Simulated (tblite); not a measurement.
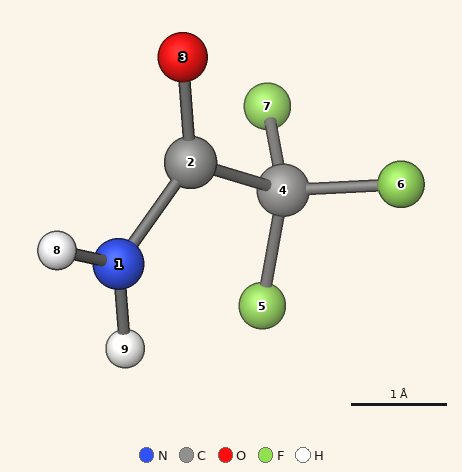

The input geometry (ball-and-stick view, seen at a tilt; atoms are numbered from 1 in the order of the input).

## C₂H₂F₃NO (charge +1): geometry relaxation

- system: C₂H₂F₃NO, charge +1, multiplicity 2
- method: GFN2-xTB geometry optimisation, gas phase (tblite 0.8.0)

## Input
```
{"job": {"kind": "relax", "xc": "GFN2-xTB", "basis": "xTB"}, "charge": 1, "multiplicity": 2}
N      1.339500    -0.388300    -0.082700
C      0.345300     0.468100     0.314100
O      0.531900     1.458600     0.984000
C     -1.068400     0.070600    -0.130900
F     -1.091400    -1.166800    -0.664000
F     -1.531400     0.923200    -1.013400
F     -1.889000     0.048500     0.913700
H      2.292000    -0.158200     0.175400
H      1.122700    -1.231000    -0.595400
```

The first line tells a small driver script what to run in tblite; the rest is the geometry in Å.

Machine: 1 CPU thread, shared host.

Run as:
```bash
OMP_NUM_THREADS=1 python <driver script> task.json out
```

## Log
```
step      E/eV     max force
  0    -704.53811    4.813
  1    -704.91144    1.739
  2    -705.00695    0.678
  3    -705.04594    0.606
  4    -705.05600    0.702
  5    -705.06341    0.346
  6    -705.06895    0.284
  7    -705.07891    0.378
  8    -705.08237    0.271
  9    -705.08417    0.088
 10    -705.08451    0.056
 11    -705.08475    0.059
 12    -705.08495    0.048
 13    -705.08507    0.025
 14    -705.08515    0.023
 15    -705.08521    0.023
 16    -705.08525    0.022
 17    -705.08527    0.016
 18    -705.08529    0.015
 19    -705.08531    0.015
 20    -705.08532    0.013
 21    -705.08534    0.010
```

## Trajectory as extended XYZ (Å, eV, eV/Å), 22 frames, from step=0 to step=21
```
9
Properties=species:S:1:pos:R:3:forces:R:3 step=0 energy=-704.53811
N     1.3395   -0.3883   -0.0827   -2.5410   1.4160   0.5160
C     0.3453    0.4681    0.3141    4.7480  -0.1720   0.7710
O     0.5319    1.4586    0.9840   -0.9120  -0.7160  -0.7320
C    -1.0684    0.0706   -0.1309   -3.1160  -1.2590  -0.5160
F    -1.0914   -1.1668   -0.6640    0.4160   0.8860   0.2840
F    -1.5314    0.9232   -1.0134    0.4170  -0.0140   0.0420
F    -1.8890    0.0485    0.9137    0.6360   0.1150  -0.2170
H     2.2920   -0.1582    0.1754    0.1940   0.0130   0.0410
H     1.1227   -1.2310   -0.5954    0.1580  -0.2690  -0.1900
9
Properties=species:S:1:pos:R:3:forces:R:3 step=1 energy=-704.91144
N     1.3032   -0.3681   -0.0753    1.1410  -1.1760  -0.5830
C     0.4131    0.4656    0.3251    0.8620   0.4050   0.5230
O     0.5188    1.4483    0.9735   -0.6720   0.7480   0.2660
C    -1.1129    0.0526   -0.1383   -1.3620  -0.3460  -0.2460
F    -1.0854   -1.1541   -0.6599    0.2220   0.0780  -0.0610
F    -1.5255    0.9230   -1.0127    0.2330   0.1220  -0.1210
F    -1.8800    0.0502    0.9106    0.0980   0.0730   0.2910
H     2.2947   -0.1580    0.1759   -0.6530  -0.2280  -0.2180
H     1.1250   -1.2348   -0.5981    0.1320   0.3240   0.1490
9
Properties=species:S:1:pos:R:3:forces:R:3 step=2 energy=-705.00695
N     1.3138   -0.3825   -0.0830    0.4070   0.0010   0.0410
C     0.4403    0.4715    0.3355    0.6190   0.1020   0.2570
O     0.5057    1.4580    0.9756   -0.4820   0.4240   0.1100
C    -1.1432    0.0435   -0.1436   -0.4210   0.0080  -0.1470
F    -1.0808   -1.1503   -0.6601    0.0780  -0.2690  -0.1990
F    -1.5206    0.9249   -1.0145    0.0660   0.1770  -0.1940
F    -1.8766    0.0516    0.9145   -0.2040   0.0430   0.4760
H     2.2850   -0.1615    0.1726   -0.0810  -0.2380  -0.1570
H     1.1275   -1.2305   -0.5963    0.0170  -0.2490  -0.1890
9
Properties=species:S:1:pos:R:3:forces:R:3 step=3 energy=-705.04594
N     1.3235   -0.3859   -0.0842   -0.0650  -0.0730  -0.0430
C     0.4696    0.4757    0.3459    0.0580   0.4800   0.3650
O     0.4891    1.4700    0.9779   -0.2910  -0.0820  -0.1540
C    -1.1673    0.0389   -0.1494   -0.0270   0.0430   0.0590
F    -1.0768   -1.1539   -0.6642   -0.0610  -0.1710  -0.1340
F    -1.5169    0.9295   -1.0194   -0.0260   0.0850  -0.1070
F    -1.8791    0.0533    0.9262   -0.1390   0.0100   0.1600
H     2.2800   -0.1680    0.1680    0.5250  -0.1780  -0.0480
H     1.1290   -1.2348   -0.6001    0.0270  -0.1140  -0.0990
9
Properties=species:S:1:pos:R:3:forces:R:3 step=4 energy=-705.05600
N     1.3267   -0.3899   -0.0861   -0.1850   0.3450   0.2100
C     0.4843    0.4866    0.3575    0.1440  -0.5980  -0.3390
O     0.4764    1.4737    0.9760   -0.1550   0.6000   0.3160
C    -1.1797    0.0370   -0.1510    0.0320  -0.0470   0.0340
F    -1.0760   -1.1578   -0.6681   -0.1360   0.0200  -0.0270
F    -1.5155    0.9329   -1.0233   -0.0440  -0.0260   0.0120
F    -1.8822    0.0542    0.9337   -0.0750  -0.0080  -0.0500
H     2.2869   -0.1740    0.1652    0.4220  -0.2230  -0.0900
H     1.1303   -1.2380   -0.6031   -0.0030  -0.0650  -0.0660
9
Properties=species:S:1:pos:R:3:forces:R:3 step=5 energy=-705.06341
N     1.3268   -0.3893   -0.0855    0.2060   0.2090   0.1820
C     0.4937    0.4864    0.3605   -0.1650   0.2160   0.1060
O     0.4670    1.4834    0.9788   -0.0590  -0.1710  -0.1400
C    -1.1866    0.0353   -0.1513    0.0960  -0.0120   0.0210
F    -1.0774   -1.1597   -0.6707   -0.1660   0.0900   0.0210
F    -1.5153    0.9344   -1.0253   -0.0430  -0.1020   0.0920
F    -1.8848    0.0546    0.9371   -0.0470  -0.0220  -0.1460
H     2.2966   -0.1804    0.1624    0.1880  -0.2550  -0.1400
H     1.1311   -1.2400   -0.6053   -0.0100   0.0470   0.0040
9
Properties=species:S:1:pos:R:3:forces:R:3 step=6 energy=-705.06895
N     1.3296   -0.3855   -0.0822    0.1400  -0.0180   0.0380
C     0.4928    0.4878    0.3615   -0.1080   0.1750   0.0850
O     0.4637    1.4850    0.9785   -0.0650  -0.1180  -0.1050
C    -1.1861    0.0348   -0.1508    0.0770   0.0010   0.0170
F    -1.0806   -1.1589   -0.6711   -0.1340   0.0460   0.0100
F    -1.5161    0.9333   -1.0245   -0.0370  -0.0700   0.0700
F    -1.8864    0.0543    0.9357   -0.0490  -0.0200  -0.1080
H     2.3030   -0.1862    0.1595    0.1520  -0.2100  -0.1160
H     1.1311   -1.2399   -0.6059    0.0240   0.2150   0.1080
9
Properties=species:S:1:pos:R:3:forces:R:3 step=7 energy=-705.07891
N     1.3375   -0.3787   -0.0749    0.0870  -0.1430  -0.0490
C     0.4929    0.4925    0.3655    0.0780  -0.0050  -0.0120
O     0.4515    1.4910    0.9774   -0.0360  -0.0350  -0.0370
C    -1.1849    0.0335   -0.1494   -0.0030  -0.0050   0.0100
F    -1.0913   -1.1576   -0.6730   -0.0440  -0.0450  -0.0030
F    -1.5188    0.9299   -1.0218   -0.0140   0.0250   0.0060
F    -1.8924    0.0534    0.9316   -0.0270  -0.0160  -0.0260
H     2.3243   -0.2060    0.1494   -0.0670  -0.1040  -0.0740
H     1.1324   -1.2332   -0.6041    0.0280   0.3280   0.1850
9
Properties=species:S:1:pos:R:3:forces:R:3 step=8 energy=-705.08237
N     1.3428   -0.3762   -0.0712    0.0350  -0.0930  -0.0320
C     0.4967    0.4947    0.3678    0.0990  -0.0350  -0.0330
O     0.4437    1.4940    0.9763    0.0020  -0.0250  -0.0190
C    -1.1861    0.0323   -0.1489   -0.0320  -0.0130  -0.0230
F    -1.0971   -1.1580   -0.6742   -0.0080  -0.0610   0.0010
F    -1.5201    0.9291   -1.0209    0.0030   0.0420  -0.0010
F    -1.8959    0.0528    0.9300   -0.0150  -0.0140   0.0080
H     2.3338   -0.2180    0.1430   -0.0800  -0.0370  -0.0330
H     1.1333   -1.2260   -0.6012   -0.0040   0.2360   0.1330
9
Properties=species:S:1:pos:R:3:forces:R:3 step=9 energy=-705.08417
N     1.3469   -0.3751   -0.0687    0.0020  -0.0030   0.0100
C     0.5021    0.4960    0.3693    0.0470  -0.0120  -0.0240
O     0.4384    1.4954    0.9750    0.0360  -0.0110  -0.0030
C    -1.1885    0.0310   -0.1493   -0.0410  -0.0230  -0.0310
F    -1.1008   -1.1593   -0.6751    0.0050  -0.0520   0.0040
F    -1.5207    0.9295   -1.0204    0.0110   0.0360   0.0000
F    -1.8985    0.0522    0.9294    0.0010  -0.0130   0.0070
H     2.3387   -0.2265    0.1382   -0.0130   0.0110   0.0060
H     1.1336   -1.2184   -0.5978   -0.0470   0.0680   0.0310
9
Properties=species:S:1:pos:R:3:forces:R:3 step=10 energy=-705.08451
N     1.3478   -0.3749   -0.0681    0.0010   0.0150   0.0180
C     0.5042    0.4963    0.3695    0.0110   0.0080  -0.0110
O     0.4379    1.4953    0.9746    0.0400   0.0010   0.0040
C    -1.1901    0.0303   -0.1500   -0.0280  -0.0220  -0.0260
F    -1.1012   -1.1604   -0.6752   -0.0010  -0.0340   0.0040
F    -1.5206    0.9302   -1.0203    0.0080   0.0190   0.0030
F    -1.8989    0.0519    0.9295    0.0030  -0.0140  -0.0030
H     2.3391   -0.2278    0.1375    0.0220   0.0170   0.0140
H     1.1328   -1.2161   -0.5967   -0.0550   0.0100  -0.0030
9
Properties=species:S:1:pos:R:3:forces:R:3 step=11 energy=-705.08475
N     1.3484   -0.3748   -0.0675    0.0060   0.0160   0.0140
C     0.5058    0.4967    0.3694   -0.0090   0.0200   0.0020
O     0.4385    1.4953    0.9745    0.0340   0.0130   0.0090
C    -1.1917    0.0294   -0.1510   -0.0080  -0.0160  -0.0130
F    -1.1014   -1.1618   -0.6752   -0.0090  -0.0150   0.0010
F    -1.5203    0.9311   -1.0203    0.0030   0.0000   0.0040
F    -1.8990    0.0514    0.9296    0.0010  -0.0150  -0.0130
H     2.3396   -0.2280    0.1374    0.0330   0.0150   0.0150
H     1.1312   -1.2145   -0.5961   -0.0520  -0.0190  -0.0190
9
Properties=species:S:1:pos:R:3:forces:R:3 step=12 energy=-705.08495
N     1.3490   -0.3746   -0.0668    0.0060   0.0070   0.0050
C     0.5069    0.4974    0.3692   -0.0090   0.0220   0.0130
O     0.4398    1.4955    0.9746    0.0210   0.0200   0.0080
C    -1.1931    0.0283   -0.1521    0.0120  -0.0060   0.0020
F    -1.1018   -1.1634   -0.6751   -0.0140   0.0040  -0.0040
F    -1.5200    0.9319   -1.0201   -0.0020  -0.0180   0.0010
F    -1.8991    0.0507    0.9294   -0.0020  -0.0150  -0.0160
H     2.3406   -0.2280    0.1377    0.0230   0.0080   0.0110
H     1.1287   -1.2131   -0.5958   -0.0370  -0.0240  -0.0200
9
Properties=species:S:1:pos:R:3:forces:R:3 step=13 energy=-705.08507
N     1.3495   -0.3743   -0.0663    0.0010  -0.0010  -0.0030
C     0.5075    0.4981    0.3693    0.0050   0.0150   0.0160
O     0.4411    1.4961    0.9748    0.0110   0.0180   0.0040
C    -1.1937    0.0275   -0.1528    0.0220   0.0020   0.0110
F    -1.1024   -1.1644   -0.6752   -0.0110   0.0120  -0.0080
F    -1.5198    0.9321   -1.0200   -0.0030  -0.0240  -0.0030
F    -1.8993    0.0499    0.9289   -0.0050  -0.0140  -0.0110
H     2.3417   -0.2278    0.1380    0.0020   0.0010   0.0040
H     1.1264   -1.2124   -0.5959   -0.0200  -0.0110  -0.0100
9
Properties=species:S:1:pos:R:3:forces:R:3 step=14 energy=-705.08515
N     1.3498   -0.3742   -0.0660   -0.0050  -0.0040  -0.0070
C     0.5079    0.4988    0.3695    0.0150   0.0070   0.0140
O     0.4421    1.4968    0.9750    0.0050   0.0130   0.0000
C    -1.1935    0.0271   -0.1529    0.0190   0.0050   0.0120
F    -1.1030   -1.1648   -0.6754   -0.0040   0.0120  -0.0100
F    -1.5198    0.9317   -1.0200   -0.0020  -0.0210  -0.0060
F    -1.8995    0.0491    0.9284   -0.0060  -0.0110  -0.0040
H     2.3424   -0.2278    0.1382   -0.0140  -0.0040  -0.0010
H     1.1247   -1.2121   -0.5960   -0.0070   0.0040   0.0010
9
Properties=species:S:1:pos:R:3:forces:R:3 step=15 energy=-705.08521
N     1.3499   -0.3741   -0.0659   -0.0090  -0.0030  -0.0060
C     0.5085    0.4994    0.3700    0.0160   0.0010   0.0090
O     0.4429    1.4976    0.9752    0.0030   0.0070  -0.0030
C    -1.1931    0.0269   -0.1528    0.0090   0.0040   0.0090
F    -1.1035   -1.1648   -0.6758    0.0050   0.0070  -0.0090
F    -1.5199    0.9311   -1.0201    0.0000  -0.0130  -0.0070
F    -1.8998    0.0483    0.9279   -0.0040  -0.0070   0.0040
H     2.3427   -0.2278    0.1384   -0.0210  -0.0090  -0.0050
H     1.1232   -1.2118   -0.5961    0.0010   0.0130   0.0080
9
Properties=species:S:1:pos:R:3:forces:R:3 step=16 energy=-705.08525
N     1.3498   -0.3740   -0.0659   -0.0100   0.0010  -0.0030
C     0.5093    0.5000    0.3707    0.0070  -0.0010   0.0030
O     0.4436    1.4984    0.9753    0.0040   0.0040  -0.0020
C    -1.1927    0.0268   -0.1526   -0.0010   0.0010   0.0030
F    -1.1038   -1.1647   -0.6762    0.0130   0.0020  -0.0060
F    -1.5199    0.9303   -1.0203    0.0020  -0.0040  -0.0050
F    -1.9001    0.0476    0.9277   -0.0010  -0.0040   0.0070
H     2.3426   -0.2281    0.1384   -0.0170  -0.0120  -0.0060
H     1.1221   -1.2115   -0.5962    0.0040   0.0130   0.0090
9
Properties=species:S:1:pos:R:3:forces:R:3 step=17 energy=-705.08527
N     1.3496   -0.3740   -0.0660   -0.0080   0.0040   0.0010
C     0.5100    0.5004    0.3712   -0.0040   0.0000   0.0000
O     0.4440    1.4989    0.9753    0.0050   0.0030  -0.0010
C    -1.1925    0.0267   -0.1524   -0.0060  -0.0010  -0.0010
F    -1.1037   -1.1646   -0.6766    0.0160  -0.0010  -0.0020
F    -1.5198    0.9298   -1.0206    0.0030   0.0020  -0.0020
F    -1.9003    0.0471    0.9277    0.0010  -0.0020   0.0060
H     2.3423   -0.2285    0.1383   -0.0070  -0.0110  -0.0050
H     1.1215   -1.2111   -0.5961    0.0020   0.0070   0.0050
9
Properties=species:S:1:pos:R:3:forces:R:3 step=18 energy=-705.08529
N     1.3494   -0.3738   -0.0660   -0.0050   0.0050   0.0030
C     0.5104    0.5007    0.3715   -0.0110   0.0030  -0.0020
O     0.4443    1.4994    0.9753    0.0040   0.0040   0.0010
C    -1.1926    0.0266   -0.1523   -0.0060  -0.0020  -0.0030
F    -1.1033   -1.1645   -0.6769    0.0150  -0.0010   0.0010
F    -1.5197    0.9295   -1.0208    0.0020   0.0040   0.0010
F    -1.9004    0.0468    0.9278    0.0020  -0.0020   0.0020
H     2.3419   -0.2290    0.1382    0.0010  -0.0100  -0.0030
H     1.1212   -1.2108   -0.5959   -0.0020  -0.0010   0.0000
9
Properties=species:S:1:pos:R:3:forces:R:3 step=19 energy=-705.08531
N     1.3490   -0.3737   -0.0660   -0.0010   0.0040   0.0040
C     0.5105    0.5010    0.3718   -0.0140   0.0050  -0.0030
O     0.4447    1.4999    0.9753    0.0020   0.0040   0.0020
C    -1.1927    0.0265   -0.1523   -0.0030  -0.0010  -0.0030
F    -1.1026   -1.1645   -0.6772    0.0130  -0.0010   0.0040
F    -1.5196    0.9292   -1.0210   -0.0010   0.0040   0.0040
F    -1.9004    0.0463    0.9279    0.0030  -0.0020  -0.0020
H     2.3415   -0.2296    0.1380    0.0070  -0.0070  -0.0010
H     1.1207   -1.2104   -0.5958   -0.0050  -0.0070  -0.0040
9
Properties=species:S:1:pos:R:3:forces:R:3 step=20 energy=-705.08532
N     1.3485   -0.3734   -0.0659    0.0010   0.0010   0.0030
C     0.5103    0.5015    0.3720   -0.0090   0.0050  -0.0030
O     0.4453    1.5004    0.9753   -0.0030   0.0030   0.0020
C    -1.1928    0.0264   -0.1523    0.0030   0.0010  -0.0020
F    -1.1017   -1.1645   -0.6774    0.0090   0.0000   0.0060
F    -1.5195    0.9290   -1.0211   -0.0030   0.0040   0.0050
F    -1.9004    0.0458    0.9280    0.0020  -0.0020  -0.0060
H     2.3412   -0.2304    0.1377    0.0070  -0.0030   0.0010
H     1.1202   -1.2101   -0.5957   -0.0080  -0.0090  -0.0050
9
Properties=species:S:1:pos:R:3:forces:R:3 step=21 energy=-705.08534
N     1.3481   -0.3732   -0.0658    0.0020  -0.0030   0.0010
C     0.5100    0.5019    0.3720    0.0000   0.0030  -0.0030
O     0.4457    1.5009    0.9753   -0.0070   0.0010   0.0000
C    -1.1928    0.0263   -0.1523    0.0070   0.0030  -0.0010
F    -1.1008   -1.1645   -0.6774    0.0060   0.0010   0.0060
F    -1.5195    0.9290   -1.0211   -0.0050   0.0030   0.0050
F    -1.9004    0.0454    0.9280    0.0010  -0.0020  -0.0060
H     2.3411   -0.2311    0.1376    0.0040  -0.0010   0.0020
H     1.1196   -1.2100   -0.5956   -0.0080  -0.0050  -0.0030
```

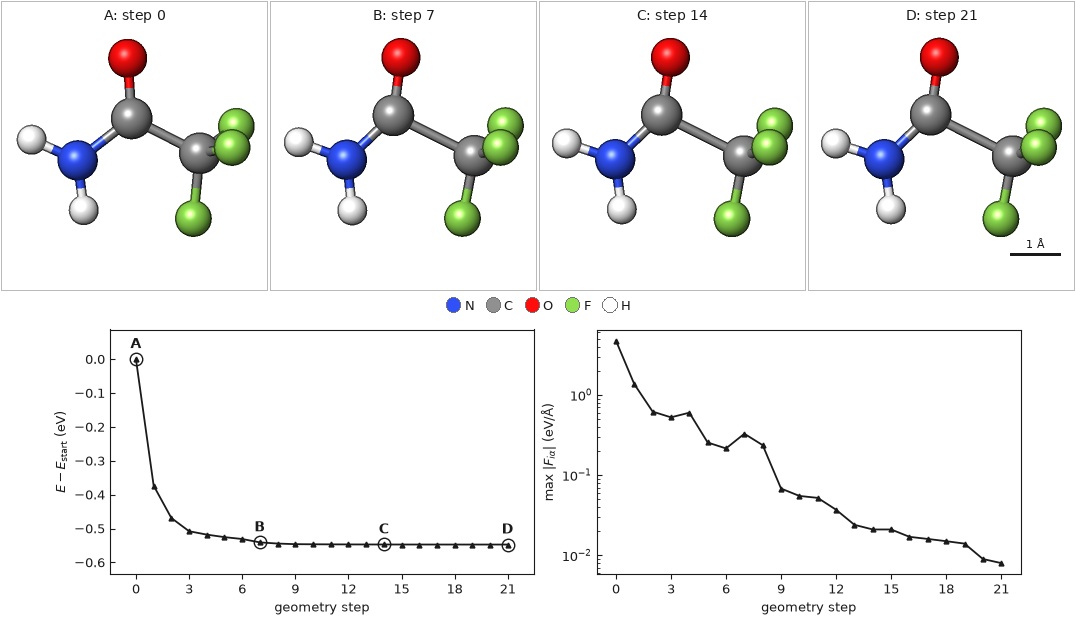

Frames of the relaxation (ball-and-stick view, seen on its broad side) above the curves, on which the letters mark them (steps are counted from 0).

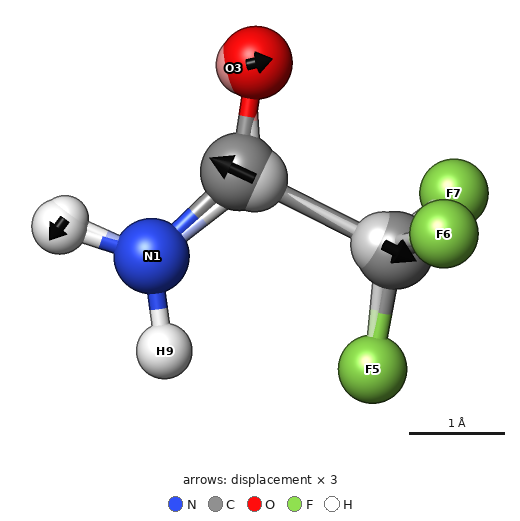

Start (faint) and end (solid) with the displacements as black arrows, magnified 3 times (ball-and-stick view, seen on its broad side). The two geometries are laid on each other by the best rigid fit. The largest move after the best rigid fit is that of C2, 0.18 Å. Largest moves by element: C 0.18 Å, O 0.10 Å, H 0.10 Å, N 0.02 Å, F 0.02 Å. Distances before and after: C2–C4 1.534 → 1.844 Å, N1–C2 1.371 → 1.288 Å, C4–F5 1.348 → 1.305 Å, C2–O3 1.210 → 1.169 Å. Among the angles that change: N1–C2–O3 124.0° → 142.3°, O3–C2–C4 121.0° → 108.4°, C2–C4–F6 110.6° → 104.1°. Over 21 geometry steps the energy falls by 0.547 eV. Largest force component: 4.7 eV/Å at the start, 0.008 eV/Å at the end. (Atoms are counted from 1 in the order of the input.)

## Results in brief

| quantity | value |
| --- | --- |
| outcome | converged |
| total energy | −705.0853 eV |
| peak memory | 0.4 GiB |

The bonding changed during the run.

Timing: the GFN2-xTB geometry optimisation behind this (9 atoms in its input) took 0.08 s on one thread of Arm Neoverse V1. The machine was shared with other jobs.
